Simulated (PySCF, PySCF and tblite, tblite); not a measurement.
# 1,3-Pentadiene, (Z)- (C5H8): conformers and averaged spectra

Which conformers does 1,3-Pentadiene, (Z)- (C5H8) (`C=C/C=C\C`) populate, and what do their averaged NMR parameters look like?

Computed with tblite 0.8.0 (tight binding) and PySCF 2.14.0 (DFT, with response routines of our own); each step states its level. Atoms count from 0 throughout.

## 1. The molecule as given

13 atoms, charge 0, multiplicity 1; geometry from: MMFF94s geometry.

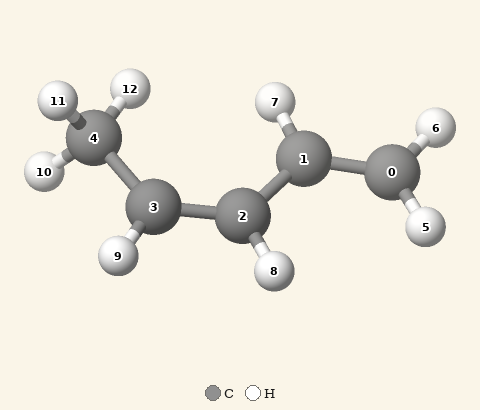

The starting geometry (carbon grey, hydrogen white), atoms numbered.

## 2. GFN2-xTB relaxation, conformer 1

Job settings and geometry (Å):

```
{"job": {"xc": "GFN2-xTB", "basis": "xTB", "kind": "relax"}, "charge": 0, "multiplicity": 1}
C     -2.450500    -0.370800     0.084800
C     -1.171100    -0.065800     0.253600
C     -0.145800    -0.366100    -0.720700
C      1.156600    -0.091300    -0.634800
C      1.895900     0.547200     0.507500
H     -2.829500    -0.849500    -0.818700
H     -3.187800    -0.128100     0.850200
H     -0.863000     0.415700     1.194700
H     -0.497300    -0.848900    -1.636300
H      1.780900    -0.388200    -1.464400
H      2.659400    -0.137600     0.877200
H      2.394700     1.449200     0.140600
H      1.253100     0.834800     1.348600
```

The run is started by

```
OMP_NUM_THREADS=1 python ens_run.py task.json out
```

This one command runs the whole study; its stages follow in the order run.

Log:

```text
step      E/eV     max force
  0    -400.56102    0.613
  1    -400.57465    0.561
  2    -400.58126    0.203
  3    -400.58453    0.113
  4    -400.58551    0.096
  5    -400.58634    0.074
  6    -400.58697    0.078
  7    -400.58744    0.051
  8    -400.58769    0.037
  9    -400.58769    0.037
 10    -400.58779    0.028
 11    -400.58802    0.038
 12    -400.58812    0.035
 13    -400.58831    0.043
 14    -400.58844    0.039
 15    -400.58856    0.035
 16    -400.58867    0.029
 17    -400.58876    0.023
 18    -400.58880    0.022
 19    -400.58882    0.010
 20    -400.58884    0.008
 21    -400.58884    0.006
 22    -400.58885    0.005
 23    -400.58885    0.005
 24    -400.58886    0.006
 25    -400.58886    0.007
 26    -400.58886    0.006
 27    -400.58887    0.007
 28    -400.58887    0.008
 29    -400.58888    0.008
 30    -400.58889    0.007
 31    -400.58889    0.006
 32    -400.58890    0.005
 33    -400.58890    0.004
```

The energy fell by 0.028 eV, and the atoms moved 0.02 Å (root mean square).

**GFN2-xTB relaxation, conformer 2**

Job settings and geometry (Å):

```
{"job": {"xc": "GFN2-xTB", "basis": "xTB", "kind": "relax"}, "charge": 0, "multiplicity": 1}
C      1.681900     0.947900    -0.202600
C      1.398000    -0.354900    -0.244000
C      0.364000    -0.998500     0.530300
C     -0.953100    -0.682800     0.516100
C     -1.651200     0.355900    -0.274600
H      1.083800     1.640700     0.395300
H      2.498600     1.362600    -0.780100
H      2.046100    -1.018400    -0.810900
H      0.692100    -1.836800     1.139200
H     -1.609500    -1.282800     1.169300
H     -2.507400    -0.091500    -0.801900
H     -2.030300     1.142700     0.378600
H     -1.017500     0.816500    -1.032300
```

Log:

```text
step      E/eV     max force
  0    -400.41213    1.751
  1    -400.44231    1.325
  2    -400.45843    0.185
  3    -400.46124    0.173
  4    -400.46481    0.140
  5    -400.46576    0.118
  6    -400.46710    0.083
  7    -400.46816    0.082
  8    -400.46909    0.077
  9    -400.46972    0.080
 10    -400.47041    0.088
 11    -400.47128    0.119
 12    -400.47236    0.108
 13    -400.47335    0.082
 14    -400.47411    0.088
 15    -400.47487    0.076
 16    -400.47556    0.067
 17    -400.47614    0.058
 18    -400.47666    0.069
 19    -400.47722    0.066
 20    -400.47787    0.077
 21    -400.47854    0.084
 22    -400.47925    0.076
 23    -400.48013    0.081
 24    -400.48122    0.084
 25    -400.48220    0.070
 26    -400.48278    0.055
 27    -400.48307    0.046
 28    -400.48331    0.046
 29    -400.48363    0.048
 30    -400.48396    0.048
 31    -400.48420    0.051
 32    -400.48437    0.042
 33    -400.48455    0.037
 34    -400.48455    0.037
 35    -400.48463    0.027
 36    -400.48478    0.029
 37    -400.48487    0.033
 38    -400.48506    0.036
 39    -400.48527    0.038
 40    -400.48548    0.044
 41    -400.48572    0.047
 42    -400.48600    0.057
 43    -400.48632    0.058
 44    -400.48661    0.043
 45    -400.48684    0.044
 46    -400.48704    0.038
 47    -400.48723    0.036
 48    -400.48743    0.040
 49    -400.48763    0.049
 50    -400.48780    0.040
 51    -400.48791    0.024
 52    -400.48798    0.023
 53    -400.48806    0.030
 54    -400.48818    0.034
 55    -400.48833    0.040
 56    -400.48848    0.035
 57    -400.48860    0.034
 58    -400.48872    0.028
 59    -400.48887    0.040
 60    -400.48904    0.040
 61    -400.48919    0.024
 62    -400.48929    0.026
 63    -400.48940    0.031
 64    -400.48952    0.042
 65    -400.48965    0.040
 66    -400.48976    0.032
 67    -400.48989    0.034
 68    -400.49006    0.042
 69    -400.49027    0.048
 70    -400.49044    0.035
 71    -400.49054    0.022
 72    -400.49060    0.023
 73    -400.49066    0.023
 74    -400.49071    0.020
 75    -400.49073    0.011
 76    -400.49075    0.008
 77    -400.49075    0.005
 78    -400.49076    0.005
 79    -400.49076    0.003
```

Relaxing gained 0.079 eV and moved the atoms by 0.18 Å on average (rms).

## 3. DFT optimisation, conformer 1: PBE0-D3(BJ)/def2-SVP

Job settings and geometry (Å):

```
{"job": {"kind": "geom", "xc": "PBE0", "basis": "def2-SVP", "d3": "d3bj", "grid": 1, "maxiter": 40}, "charge": 0, "multiplicity": 1}
C     -2.445452    -0.360238     0.094007
C     -1.160151    -0.066772     0.264925
C     -0.146447    -0.360495    -0.723120
C      1.159392    -0.102348    -0.632497
C      1.881911     0.545196     0.499853
H     -2.800115    -0.838874    -0.804480
H     -3.187805    -0.135146     0.840473
H     -0.842386     0.413367     1.179791
H     -0.515529    -0.840823    -1.621203
H      1.798187    -0.383877    -1.460987
H      2.648624    -0.129759     0.881488
H      2.386291     1.445848     0.148382
H      1.219095     0.814406     1.315638
```

Log:

```text
step   0  E = -194.92863089  max force = 0.010422
step   1  E = -194.93023468  max force = 0.001973
step   2  E = -194.93024246  max force = 0.000397
optimisation converged
```

Wall time 10 s (1 thread of AMD EPYC 7B13, shared host); peak memory 0.46 GiB.

Gain 0.044 eV; displacement 0.03 Å root mean square.

## 4. DFT optimisation, conformer 2: PBE0-D3(BJ)/def2-SVP

Job settings and geometry (Å):

```
{"job": {"kind": "geom", "xc": "PBE0", "basis": "def2-SVP", "d3": "d3bj", "grid": 1, "maxiter": 40}, "charge": 0, "multiplicity": 1}
C      1.563719     0.960949    -0.282386
C      1.429574    -0.353703    -0.162378
C      0.342428    -1.050373     0.509876
C     -0.950881    -0.733952     0.503057
C     -1.589647     0.392873    -0.236445
H      0.857288     1.650566     0.145597
H      2.410247     1.396654    -0.786701
H      2.204863    -1.002031    -0.555857
H      0.649697    -1.943791     1.041392
H     -1.637111    -1.360257     1.059691
H     -2.536297     0.066912    -0.665578
H     -1.804872     1.218769     0.442846
H     -0.943396     0.757871    -1.030842
```

Log:

```text
step   0  E = -194.92324359  max force = 0.009620
step   1  E = -194.92505945  max force = 0.001880
step   2  E = -194.92507639  max force = 0.000391
step   3  E = -194.92507919  max force = 0.000674
step   4  E = -194.92507660  max force = 0.000534
step   5  E = -194.92508220  max force = 0.000660
step   6  E = -194.92508473  max force = 0.000295
optimisation converged
```

It took 22 s on 1 thread of AMD EPYC 7B13, shared host; peak memory 0.47 GiB.

Relaxing gained 0.050 eV and moved the atoms by 0.05 Å on average (rms).

## 5. Shieldings, conformer 1: PBE0/pcSseg-1

Job settings and geometry (Å):

```
{"job": {"xc": "PBE0", "basis": "pcSseg-1", "kind": "nmr", "pop": true}, "charge": 0, "multiplicity": 1}
C     -2.439317    -0.342188     0.168938
C     -1.137980    -0.055978     0.323385
C     -0.116991    -0.351610    -0.667478
C      1.199250    -0.087571    -0.565983
C      1.908729     0.562039     0.573183
H     -2.813677    -0.828017    -0.737978
H     -3.173115    -0.101600     0.941508
H     -0.817033     0.430645     1.250794
H     -0.471638    -0.838160    -1.583396
H      1.832605    -0.378717    -1.412306
H      2.691228    -0.102908     0.976455
H      2.425480     1.478264     0.240512
H      1.240613     0.835003     1.400861
```

Log:

```text
coarse grid: 10392 points
cycle   1  E = -194.9717992367  dE =  3.845e-01  |g| = 3.424e-01  |ddm| = 3.127e+00
cycle   2  E = -194.9739790612  dE = -2.180e-03  |g| = 3.425e-01  |ddm| = 6.311e-01
cycle   3  E = -195.0057292824  dE = -3.175e-02  |g| = 3.423e-02  |ddm| = 3.170e-01
cycle   4  E = -195.0058020045  dE = -7.272e-05  |g| = 2.996e-02  |ddm| = 5.012e-02
cycle   5  E = -195.0060281569  dE = -2.262e-04  |g| = 3.883e-03  |ddm| = 2.486e-02
cycle   6  E = -195.0060313083  dE = -3.151e-06  |g| = 1.407e-03  |ddm| = 4.285e-03
final grid: 99016 points
cycle   7  E = -195.0366092006  dE = -1.975e-05  |g| = 7.320e-03  |ddm| = 2.187e-02
cycle   8  E = -195.0366022417  dE =  6.959e-06  |g| = 8.915e-03  |ddm| = 1.361e-02
cycle   9  E = -195.0366229553  dE = -2.071e-05  |g| = 1.838e-03  |ddm| = 8.297e-03
cycle  10  E = -195.0366238717  dE = -9.164e-07  |g| = 1.340e-04  |ddm| = 1.560e-03
cycle  11  E = -195.0366238751  dE = -3.423e-09  |g| = 7.434e-05  |ddm| = 1.891e-04
cycle  12  E = -195.0366238763  dE = -1.239e-09  |g| = 2.488e-05  |ddm| = 7.023e-05
cycle  13  E = -195.0366238765  dE = -1.431e-10  |g| = 6.873e-06  |ddm| = 2.271e-05
converged SCF energy = -195.0366238765

GIAO shielding tensors (ppm)
atom      isotropic    diamagn.    paramagn.     s11        s22        s33       span
  0 C       60.340     253.353    -193.012    -47.873     71.387    157.507    205.380
  1 C       45.263     256.202    -210.939    -76.685     44.897    167.576    244.261
  2 C       46.795     254.838    -208.043    -59.415     59.143    140.658    200.072
  3 C       48.362     255.730    -207.367    -59.874     48.396    156.564    216.438
  4 C      168.391     247.798     -79.407    149.785    173.746    181.642     31.857
  5 H       25.878      30.382      -4.505     23.046     25.211     29.376      6.329
  6 H       25.923      28.968      -3.046     23.476     24.999     29.294      5.818
  7 H       24.405      32.764      -8.359     21.316     22.289     29.608      8.293
  8 H       25.173      32.609      -7.436     23.275     23.569     28.675      5.400
  9 H       25.664      31.115      -5.451     23.188     25.285     28.519      5.331
 10 H       29.582      27.962       1.620     25.830     27.125     35.790      9.961
 11 H       29.581      28.010       1.571     25.832     27.116     35.794      9.963
 12 H       29.019      30.900      -1.881     24.424     29.435     33.199      8.774
```

Run time: 7.8 s. Hardware: 1 thread of AMD EPYC 7B13, shared host; peak memory 0.63 GiB.

Key values: HOMO -6.48 eV, LUMO -0.69 eV; dipole 0.60 D.

## 6. Single-point energy, conformer 1: B3LYP/def2-TZVP

The job, as its differences from that of step 5:

```diff
@@ -1,2 +1,2 @@
-{"job": {"xc": "PBE0", "basis": "pcSseg-1", "kind": "nmr", "pop": true}, "charge": 0, "multiplicity": 1}
+{"job": {"xc": "B3LYP", "basis": "def2-TZVP", "kind": "sp"}, "charge": 0, "multiplicity": 1}
 C     -2.439317    -0.342188     0.168938
```

Log:

```text
coarse grid: 10392 points
cycle   1  E = -195.3451948714  dE =  3.436e-01  |g| = 4.277e-01  |ddm| = 2.562e+00
cycle   2  E = -195.3324458308  dE =  1.275e-02  |g| = 4.818e-01  |ddm| = 7.044e-01
cycle   3  E = -195.3954918840  dE = -6.305e-02  |g| = 4.506e-02  |ddm| = 4.404e-01
cycle   4  E = -195.3955390557  dE = -4.717e-05  |g| = 4.369e-02  |ddm| = 6.180e-02
cycle   5  E = -195.3960153837  dE = -4.763e-04  |g| = 5.538e-03  |ddm| = 2.928e-02
cycle   6  E = -195.3960222274  dE = -6.844e-06  |g| = 1.568e-03  |ddm| = 5.514e-03
final grid: 99016 points
cycle   7  E = -195.3886442071  dE = -3.887e-05  |g| = 6.517e-03  |ddm| = 6.490e-02
cycle   8  E = -195.3886329058  dE =  1.130e-05  |g| = 9.070e-03  |ddm| = 1.139e-02
cycle   9  E = -195.3886539746  dE = -2.107e-05  |g| = 2.013e-03  |ddm| = 7.293e-03
cycle  10  E = -195.3886550625  dE = -1.088e-06  |g| = 2.527e-04  |ddm| = 1.545e-03
cycle  11  E = -195.3886550780  dE = -1.552e-08  |g| = 8.144e-05  |ddm| = 2.700e-04
cycle  12  E = -195.3886550793  dE = -1.318e-09  |g| = 3.803e-05  |ddm| = 7.636e-05
cycle  13  E = -195.3886550796  dE = -3.334e-10  |g| = 9.339e-06  |ddm| = 2.625e-05
converged SCF energy = -195.3886550796
```

It took 7 s on 1 thread of AMD EPYC 7B13, shared host; peak memory 0.76 GiB.

This run: HOMO -6.26 eV, LUMO -0.92 eV; dipole 0.60 D.

## 7. Shieldings, conformer 2: PBE0/pcSseg-1

Job settings and geometry (Å):

```
{"job": {"xc": "PBE0", "basis": "pcSseg-1", "kind": "nmr", "pop": false}, "charge": 0, "multiplicity": 1}
C      1.580497     1.081827    -0.271970
C      1.434010    -0.242012    -0.119407
C      0.329371    -0.941906     0.536447
C     -0.976926    -0.619766     0.528158
C     -1.630558     0.518956    -0.179606
H      0.857906     1.797801     0.127787
H      2.455444     1.493372    -0.781643
H      2.237635    -0.890331    -0.492091
H      0.610713    -1.861522     1.062958
H     -1.647992    -1.283424     1.086341
H     -2.595071     0.206788    -0.609838
H     -1.852607     1.349640     0.513401
H     -0.997952     0.921516    -0.984086
```

Log:

```text
coarse grid: 10392 points
cycle   1  E = -194.9658603631  dE =  3.793e-01  |g| = 3.449e-01  |ddm| = 3.101e+00
cycle   2  E = -194.9669378769  dE = -1.078e-03  |g| = 3.507e-01  |ddm| = 6.153e-01
cycle   3  E = -194.9999680868  dE = -3.303e-02  |g| = 1.851e-02  |ddm| = 3.105e-01
cycle   4  E = -195.0000211242  dE = -5.304e-05  |g| = 1.112e-02  |ddm| = 2.829e-02
cycle   5  E = -195.0000404421  dE = -1.932e-05  |g| = 6.567e-03  |ddm| = 1.361e-02
cycle   6  E = -195.0000514881  dE = -1.105e-05  |g| = 5.975e-04  |ddm| = 5.548e-03
cycle   7  E = -195.0000515754  dE = -8.736e-08  |g| = 1.938e-04  |ddm| = 7.345e-04
final grid: 99016 points
cycle   8  E = -195.0312664806  dE = -2.870e-05  |g| = 6.841e-03  |ddm| = 2.491e-02
cycle   9  E = -195.0312655643  dE =  9.163e-07  |g| = 7.158e-03  |ddm| = 1.162e-02
cycle  10  E = -195.0312792292  dE = -1.366e-05  |g| = 5.495e-04  |ddm| = 6.071e-03
cycle  11  E = -195.0312792864  dE = -5.719e-08  |g| = 2.673e-04  |ddm| = 6.009e-04
cycle  12  E = -195.0312793053  dE = -1.891e-08  |g| = 4.455e-05  |ddm| = 2.493e-04
cycle  13  E = -195.0312793058  dE = -4.822e-10  |g| = 1.466e-05  |ddm| = 5.834e-05
converged SCF energy = -195.0312793058

GIAO shielding tensors (ppm)
atom      isotropic    diamagn.    paramagn.     s11        s22        s33       span
  0 C       57.651     256.244    -198.593    -52.454     64.069    161.338    213.792
  1 C       43.012     255.600    -212.588    -75.986     51.288    153.733    229.719
  2 C       49.171     255.162    -205.990    -63.571     63.622    147.463    211.034
  3 C       46.588     256.217    -209.629    -63.341     44.996    158.108    221.449
  4 C      166.912     249.151     -82.239    149.004    166.643    185.089     36.085
  5 H       25.945      32.539      -6.594     22.841     25.056     29.938      7.097
  6 H       25.642      28.961      -3.318     23.281     25.282     28.365      5.084
  7 H       25.019      29.920      -4.901     23.203     24.254     27.600      4.398
  8 H       25.231      30.805      -5.574     23.249     24.317     28.126      4.877
  9 H       25.368      30.782      -5.414     22.853     25.102     28.150      5.297
 10 H       29.600      28.553       1.047     25.485     27.498     35.818     10.333
 11 H       29.477      29.400       0.077     25.988     26.880     35.562      9.574
 12 H       28.910      31.591      -2.681     25.316     29.132     32.281      6.965
```

It took 6.7 s on 1 thread of AMD EPYC 7B13, shared host; peak memory 0.64 GiB.

Key values: HOMO -6.63 eV, LUMO -0.66 eV; dipole 0.36 D.

## 8. Single-point energy, conformer 2: B3LYP/def2-TZVP

The job, as its differences from that of step 7:

```diff
@@ -1,2 +1,2 @@
-{"job": {"xc": "PBE0", "basis": "pcSseg-1", "kind": "nmr", "pop": false}, "charge": 0, "multiplicity": 1}
+{"job": {"xc": "B3LYP", "basis": "def2-TZVP", "kind": "sp"}, "charge": 0, "multiplicity": 1}
 C      1.580497     1.081827    -0.271970
```

Log:

```text
coarse grid: 10392 points
cycle   1  E = -195.3382723813  dE =  3.394e-01  |g| = 4.305e-01  |ddm| = 2.573e+00
cycle   2  E = -195.3222233870  dE =  1.605e-02  |g| = 4.971e-01  |ddm| = 7.351e-01
cycle   3  E = -195.3889512979  dE = -6.673e-02  |g| = 3.121e-02  |ddm| = 4.655e-01
cycle   4  E = -195.3891079272  dE = -1.566e-04  |g| = 1.921e-02  |ddm| = 4.261e-02
cycle   5  E = -195.3891705410  dE = -6.261e-05  |g| = 1.066e-02  |ddm| = 1.901e-02
cycle   6  E = -195.3891999846  dE = -2.944e-05  |g| = 8.237e-04  |ddm| = 7.801e-03
cycle   7  E = -195.3892001359  dE = -1.513e-07  |g| = 3.806e-04  |ddm| = 1.131e-03
final grid: 99016 points
cycle   8  E = -195.3825651109  dE = -5.134e-05  |g| = 5.674e-03  |ddm| = 6.895e-02
cycle   9  E = -195.3825631024  dE =  2.008e-06  |g| = 6.211e-03  |ddm| = 9.211e-03
cycle  10  E = -195.3825730883  dE = -9.986e-06  |g| = 5.094e-04  |ddm| = 4.824e-03
cycle  11  E = -195.3825731413  dE = -5.304e-08  |g| = 2.358e-04  |ddm| = 6.696e-04
cycle  12  E = -195.3825731531  dE = -1.179e-08  |g| = 1.090e-04  |ddm| = 2.360e-04
cycle  13  E = -195.3825731562  dE = -3.112e-09  |g| = 1.309e-05  |ddm| = 9.080e-05
cycle  14  E = -195.3825731562  dE = -3.297e-11  |g| = 8.109e-06  |ddm| = 1.964e-05
converged SCF energy = -195.3825731562
```

Wall time 7.3 s (1 thread of AMD EPYC 7B13, shared host); peak memory 0.77 GiB.

In short: HOMO -6.41 eV, LUMO -0.91 eV; dipole 0.34 D.

## 9. Couplings, conformer 1: B3LYP/6-31G*+pcJ-1

Job settings and geometry (Å):

```
{"job": {"xc": "B3LYP", "basis": {"default": "6-31G*", "H": "pcJ-1"}, "nuclei": ["H", "F", "P", "Si", "B"], "kind": "j"}, "charge": 0, "multiplicity": 1}
C     -2.439317    -0.342188     0.168938
C     -1.137980    -0.055978     0.323385
C     -0.116991    -0.351610    -0.667478
C      1.199250    -0.087571    -0.565983
C      1.908729     0.562039     0.573183
H     -2.813677    -0.828017    -0.737978
H     -3.173115    -0.101600     0.941508
H     -0.817033     0.430645     1.250794
H     -0.471638    -0.838160    -1.583396
H      1.832605    -0.378717    -1.412306
H      2.691228    -0.102908     0.976455
H      2.425480     1.478264     0.240512
H      1.240613     0.835003     1.400861
```

Log:

```text
coarse grid: 10392 points
cycle   1  E = -195.3101286247  dE =  3.618e-01  |g| = 4.083e-01  |ddm| = 2.996e+00
cycle   2  E = -195.3066923223  dE =  3.436e-03  |g| = 4.282e-01  |ddm| = 8.166e-01
cycle   3  E = -195.3585646100  dE = -5.187e-02  |g| = 4.100e-02  |ddm| = 4.411e-01
cycle   4  E = -195.3587057288  dE = -1.411e-04  |g| = 3.390e-02  |ddm| = 6.128e-02
cycle   5  E = -195.3590006405  dE = -2.949e-04  |g| = 5.546e-03  |ddm| = 3.074e-02
cycle   6  E = -195.3590075493  dE = -6.909e-06  |g| = 1.983e-03  |ddm| = 6.202e-03
final grid: 99016 points
cycle   7  E = -195.3191464901  dE = -2.126e-05  |g| = 6.889e-03  |ddm| = 1.917e-02
cycle   8  E = -195.3191307421  dE =  1.575e-05  |g| = 1.012e-02  |ddm| = 1.515e-02
cycle   9  E = -195.3191584723  dE = -2.773e-05  |g| = 2.188e-03  |ddm| = 1.029e-02
cycle  10  E = -195.3191598285  dE = -1.356e-06  |g| = 1.513e-04  |ddm| = 1.993e-03
cycle  11  E = -195.3191598323  dE = -3.858e-09  |g| = 9.449e-05  |ddm| = 2.189e-04
cycle  12  E = -195.3191598344  dE = -2.041e-09  |g| = 3.177e-05  |ddm| = 9.204e-05
cycle  13  E = -195.3191598346  dE = -2.444e-10  |g| = 8.543e-06  |ddm| = 3.121e-05
converged SCF energy = -195.3191598346

Indirect spin-spin couplings (Hz)
  i      j    bonds     total        FC       PSO       DSO        SD
  5 H    6 H    2      1.488     2.189     2.799    -3.500         -
  5 H    7 H    3     16.686    18.226     1.667    -3.207         -
  5 H    8 H    4     -0.575    -0.991    -0.875     1.291         -
  5 H    9 H    5      1.116     1.370     0.560    -0.814         -
  5 H   10 H    6     -2.071    -1.757     0.585    -0.899         -
  5 H   11 H    6     -2.087    -1.773     0.584    -0.898         -
  5 H   12 H    6     -0.243     0.069     0.548    -0.859         -
  6 H    7 H    3     11.394    11.848     0.105    -0.559         -
  6 H    8 H    4     -1.637    -0.977     1.053    -1.713         -
  6 H    9 H    5      1.486     1.904     0.874    -1.292         -
  6 H   10 H    6     -2.142    -1.875     0.527    -0.794         -
  6 H   11 H    6     -2.157    -1.890     0.526    -0.792         -
  7 H    8 H    3     11.351    12.442     1.833    -2.924         -
  7 H    9 H    4     -2.067    -1.388     1.118    -1.797         -
  7 H   10 H    5      0.751     0.871     0.342    -0.462         -
  7 H   11 H    5      0.762     0.879     0.335    -0.453         -
  7 H   12 H    5      0.412    -0.583    -2.191     3.187         -
  8 H    9 H    3     12.458    12.741    -0.085    -0.198         -
  8 H   10 H    4     -3.766    -3.213     1.044    -1.596         -
  8 H   11 H    4     -3.794    -3.242     1.043    -1.596         -
  8 H   12 H    4     -1.461    -0.764     1.092    -1.789         -
  9 H   10 H    3      5.364     5.543     0.604    -0.784         -
  9 H   11 H    3      5.314     5.497     0.610    -0.793         -
  9 H   12 H    3     14.497    15.503     1.905    -2.911         -
 10 H   11 H    2    -22.408   -22.029     2.158    -2.537         -
 10 H   12 H    2    -14.436   -13.978     2.097    -2.554         -
 11 H   12 H    2    -14.465   -14.008     2.097    -2.554         -
```

Wall time 8.2 s (1 thread of AMD EPYC 7B13, shared host); peak memory 0.75 GiB.

Key values: HOMO -5.97 eV, LUMO -0.52 eV; dipole 0.53 D.

(Part 1 of 2 ends here.)
